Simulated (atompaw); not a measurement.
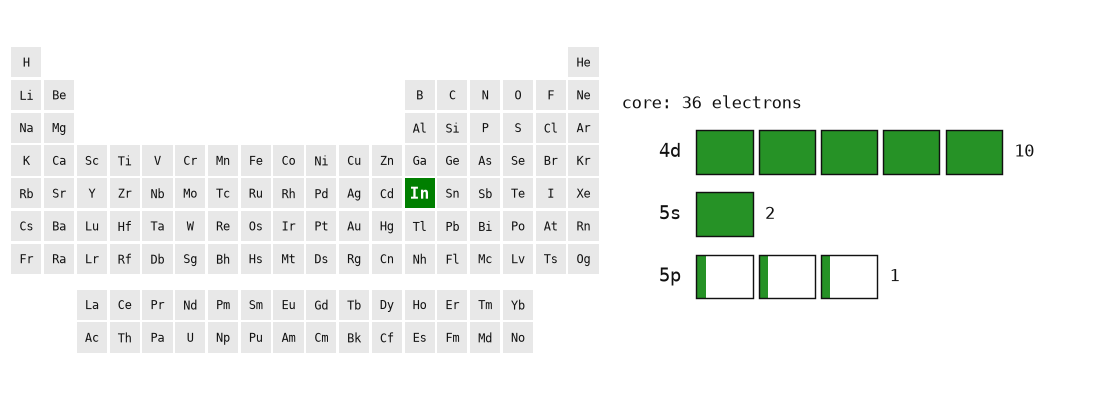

Figure 1. Left, the place of indium in the periodic table; right, the valence shells of the reference configuration: a box for each of the 2l + 1 orbitals, shaded by the share of the shell that is filled, with the electron count at the right.

# In: pseudopotential generation

Indium (In, Z = 49), core [Kr], reference valence 4d10 5s2 5p1, valence charge 13. Computed at this level: PAW (atompaw) potential, PBE, scalar-relativistic, made with atompaw 4.2.0.5.

## The input
```
In 49
GGA-PBE scalarrelativistic loggrid 1500 logderivrange -3 5 201
5 5 4 0 0 0
5 1 1
0 0 0
c
c
c
c
v
c
c
c
v
c
v
2
2.50 2.25 1.80 1.60
y
-0.2
n
y
3.45
n
y
-0.75
n
custom rrkj vanderbiltortho besselshape
3 -0.5 troulliermartins
2.50
2.50
2.50
2.50
1.55
1.55
```

The lines that ask for output files, and the closing END, are left off the end of the input.

Hardware: 1 CPU thread, shared host.

Run as:
```bash
atompaw < In.input > In.log
```

## Output
```
 Completed calculations for In (AE)

 Exchange-correlation type: GGA, Perdew-Burke-Ernzerhof

 Radial integration grid is logarithmic
 r0 =   1.7725997E-04 h =   8.6857385E-03   n =      1500 rmax =   8.0000000E+01

 Scalar relativistic calculation

 AEatom converged in  29 iterations
   nz     =  49.00
   delta  =       9.695007957206E-16

 All Electron Orbital energies:
  n  l      occupancy      energy
  1  0      2.0000000E+00 -2.0399100E+03
  2  0      2.0000000E+00 -3.0543362E+02
  3  0      2.0000000E+00 -5.7958662E+01
  4  0      2.0000000E+00 -8.7948217E+00
  5  0      2.0000000E+00 -6.0352993E-01
  2  1      6.0000000E+00 -2.7413736E+02
  3  1      6.0000000E+00 -4.7710524E+01
  4  1      6.0000000E+00 -5.7424632E+00
  5  1      1.0000000E+00 -1.8512190E-01
  3  2      1.0000000E+01 -3.1803706E+01
  4  2      1.0000000E+01 -1.3687844E+00

 Total energy
   Total                    :   -11763.27201506159508

 ---
 Completed calculations for In (SC)

 Exchange-correlation type: GGA, Perdew-Burke-Ernzerhof

 Radial integration grid is logarithmic
 r0 =   1.7725997E-04 h =   8.6857385E-03   n =      1500 rmax =   8.0000000E+01

 Scalar relativistic calculation

 SCatom converged in   6 iterations
   nz     =  49.00
   delta  =       2.991905642978E-15

 Valence Electron Orbital energies:
  n  l      occupancy      energy
   5  0      2.0000000E+00 -6.0352993E-01
   5  1      1.0000000E+00 -1.8512190E-01
   4  2      1.0000000E+01 -1.3687844E+00

 Total energy
   Total                    :   -11763.27201503124343
   Valence                  :     -410.57957553071276

 PAW parameters:
       lmax =            2
         rc =    2.5001439105240144
        irc =         1101
   rc_shape =    2.2526597829583861
    rc_vloc =    1.8129386593712764
    rc_core =    1.6053408728801466
   Vloc: Norm-conserving Troullier-Martins with l= 3;e=  -5.0000E-01
   Projector type: RRKJ pseudization + Vanderbilt ortho.
   Bessel compensation charge shape zeroed at   2.2527E+00

 Number of basis functions     6
 No.   n  nodes  l      Energy         Cp coeff         Occ
  1    5    4    0   -0.6035299E+00  0.6106288E+03  0.2000000E+01
  2  999    5    0   -0.2000000E+00  0.1450606E+03  0.0000000E+00
  3    5    3    1   -0.1851219E+00  0.2821331E+02  0.1000000E+01
  4  999    4    1    0.3450000E+01  0.2491384E+00  0.0000000E+00
  5    4    1    2   -0.1368784E+01  0.7143822E+02  0.1000000E+02
  6  999    2    2   -0.7500000E+00  0.3794762E+02  0.0000000E+00

 Eigenvalues of overlap operator (in the basis of projectors):
    1        6.26265551E-02
    2        9.15720399E-02
    3        1.14965908E+00
    4        2.05463525E+01
    5        3.51688330E+02
    6        1.71386211E+03

 Orbital leakage outside PAW augmentation regions
   orb  is_core?  %out_of_sphere
   1 0    T           0.00
   2 0    T           0.00
   3 0    T           0.00
   4 0    T           0.01
   5 0    F          48.59
   2 1    T          -0.00
   3 1    T           0.00
   4 1    T           0.07
   5 1    F          78.07
   3 2    T           0.00
   4 2    F           2.32

 Summary of PAW energies
   Total valence energy     :   -410.57958057718406
   Smooth energy            :     18.13919341435718
   One center               :   -428.71877399154124
   Smooth kinetic           :     57.66650209464241
   Vloc energy              :    -33.18718609466283
   Smooth exch-corr         :    -17.14360164518427
   One-center xc            :   -301.84734687176348
```

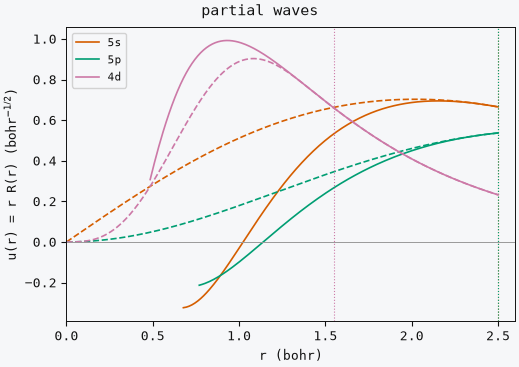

Figure 2. Pseudo-waves (dashed) against the all-electron radial functions (solid). Dotted lines mark the matching radii. The innermost oscillations of some all-electron curves aren't drawn. Pseudo-waves: 5s has no node; 5p has no node; 4d has no node.

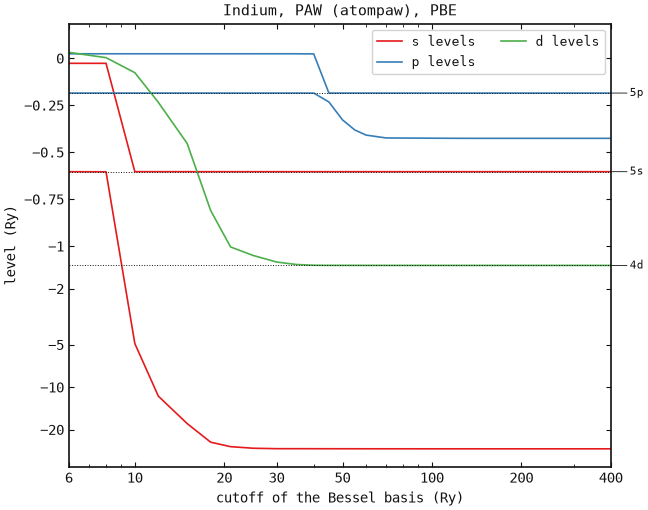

Figure 3. The pseudo-atom Hamiltonian at the reference potential is diagonalised in spherical Bessel functions (20 bohr box) up to the cutoff. Curves: the lowest levels of each channel that holds a bound state. Dotted lines: the all-electron valence levels.

- Ghost states: below the valence levels: s at -372.7 eV, p at -5.8 eV. A ghost is a state of the pseudo-atom that lies below a valence level of its channel, or is bound in a channel without one, and matches no all-electron valence level; bound levels above the valence ones can be real empty states. In Ry: s -27.39, p -0.43.
- All-electron valence levels: 5s: -0.60 Ry; 5p: -0.19 Ry; 4d: -1.37 Ry.
- Onset of the ghost: the lowest s curve lies clearly below the lowest valence level of its channel from about 10 Ry on and ends at -27.39 Ry.

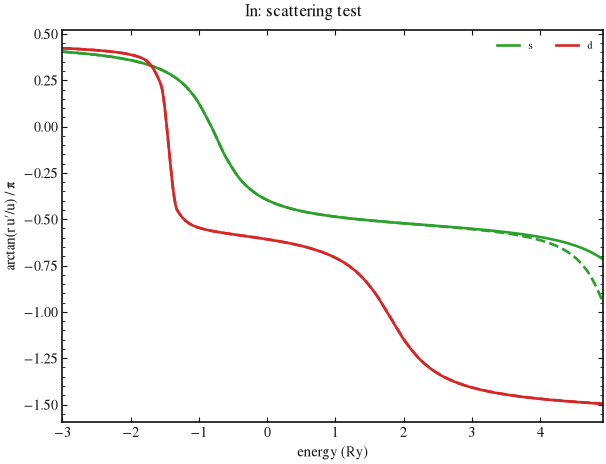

Figure 4. Unwrapped phase arctan(r u′/u) in units of π against energy, all-electron (solid) and pseudo (dashed); the pseudo phase is matched to the all-electron one at the reference energy. Here u = r R(r). Not drawn: p: not judged, the stored energies step over a narrow level.

- Range over which the phases agree within 0.05 rad: s: up to about 4.0 Ry; d: over the whole range drawn.
- Poles, where the radial function vanishes at the test radius: s: all-electron at 1.3 Ry, pseudo at 1.3 Ry; d: all-electron at -1.2 Ry, pseudo at -1.2 Ry. The potential isn't sound: its ghost test gives ghost states below the valence levels: s at -372.7 eV, p at -5.8 eV.

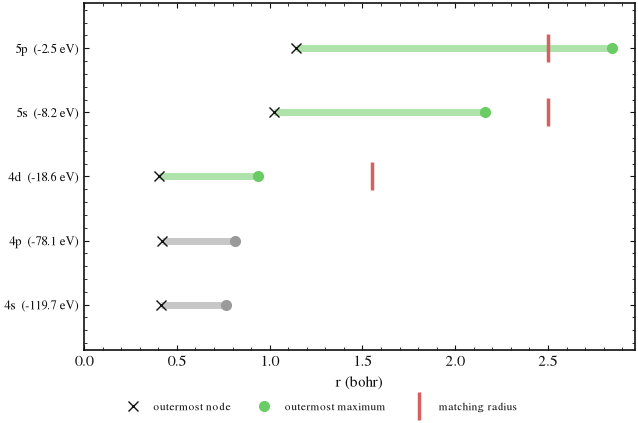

Figure 5. Outer shells of the all-electron reference atom: each bar runs from the outermost node (or the nucleus) to the outermost maximum of u(r); the tick is the radius chosen for the pseudo-wave. Shells without a tick have no pseudo-wave of their own. Levels, nodes and maxima are from ld1.x, scalar-relativistic.

- Radii against the shells: 4d: 1.55 bohr, outside the maximum; 5s: 2.50 bohr, outside the maximum; 5p: 2.50 bohr, between node and maximum.

## Results in brief

- outcome: generated, with a ghost state
- cutoffs needed: 50 Ry and 80 Ry (the cutoffs, on a coarse ladder, from which the occupation-weighted sum of valence levels, in a spherical-Bessel basis at the reference potential, stays within 10 and 1 mRy of its value at 400 Ry); ghost states and empty shells don't enter this sum
- ghost test: ghost states below the valence levels: s at -372.7 eV, p at -5.8 eV (spherical-Bessel basis up to 400 Ry, 20 bohr box)
- lowest eigenvalue of the overlap operator S in a Bessel basis (separate test): 0.08 (s channel)
- overlap eigenvalues printed by atompaw (projector basis): 0.0626, 0.0916, 1.15, 20.5, 352, 1.71e+03
- share of each valence orbital outside the PAW sphere: 5s 49 %, 5p 78 %, 4d 2 %
- range over which the phases arctan(r u′/u) at the test radius agree within 0.05 rad (a looser test near the poles than one of phase shifts): s: up to about 4.0 Ry; d: over the whole range computed; p: not judged, the stored energies step over a narrow level
- valence energy, all-electron and PAW: −410.5796 and −410.5796 Ry
- wall time: 3.8 s

## Remarks

The potential has a bound ghost state, so it can't be used as it stands.
